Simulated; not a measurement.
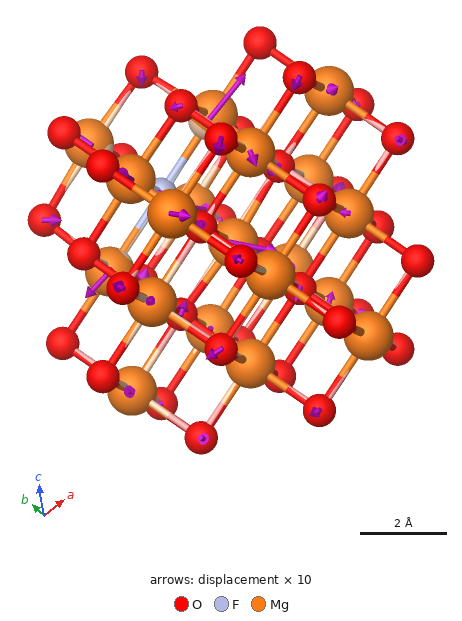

This is a relaxation of a defect cell of composition O₆₃FMg₆₄. The starting structure is drawn faded, the final one solid; purple arrows show the displacements, 10 times their true length.

Style: ball-and-stick. Shown: the atoms within 5.0 Å of the atom that moves most (axes of the cell of the calculation), slightly off an axis.

The calculation used DFT, PBEsol, PAW, plane waves. Settings: plane-wave cutoff 420 eV; k-point mesh 1 × 1 × 1; mesh shifted by (0.25, 0.25, 0.25); collinear spin; atoms relaxed in a fixed cell; force threshold 0.03 eV/Å; at most 80 steps.

What happened in the run?

Answer. After 4 geometry steps the energy has fallen by 1.691 eV per cell of the calculation. Largest force component: 2.4 eV/Å at the start, 0.0032 eV/Å at the end. The atom that moves furthest is a Mg atom (0.14 Å roughly along [2 −3 −1]). Largest moves by element: Mg 0.14 Å, O 0.05 Å, F 0.04 Å. The cell stays as it was. Near-neighbour distances that change, for instance: F–Mg 2.047 → 2.210 Å, Mg–O 2.140 → 2.022 Å, F–Mg 2.092 → 2.210 Å, Mg–O 2.189 → 2.100 Å. Among the angles between lasting bonds that change: Mg–O–Mg 87.8° → 96.8°, Mg–O–Mg 89.2° → 96.8°, O–Mg–O 86.9° → 93.4°. The program noted that the starting moments weren't kept. Cost: 21 s on 1 × NVIDIA GB300 Max-Q with 8 threads of Arm Neoverse-V2, peak memory 2.4 GiB.
